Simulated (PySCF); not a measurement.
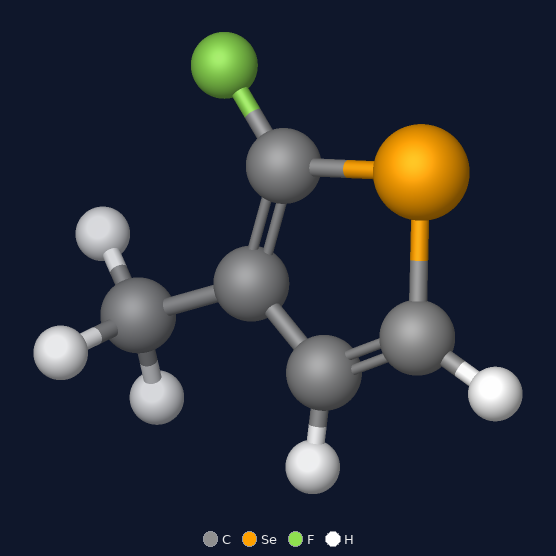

Geometry: a distorted geometry made from a computed GFN2-xTB structure, not a minimum. Properties computed with CAM-B3LYP/def2-SVPD, gas phase (PySCF 2.14.0). Excitations: vertical, linear response.

Computed properties:

The species is C₅H₅FSe (`Cc1cc[se]c1F`).
- dipole moment: 1.53 D
- HOMO energy (Kohn–Sham orbital): −7.74 eV
- LUMO energy (Kohn–Sham orbital): 0.26 eV
- HOMO–LUMO gap: 7.99 eV
- mean static polarisability: 84.4 bohr³
- lowest vertical singlet excitation: 5.15 eV
- its oscillator strength: 0.072
- brightest of the 5 lowest singlets: 5.51 eV
- its oscillator strength: 0.09

Time and hardware: the TDDFT CAM-B3LYP/def2-SVPD run behind this (12 atoms in its input) took 36 s on one thread of Arm Neoverse V1, with a peak memory of 0.95 GiB. The host was shared with other jobs.
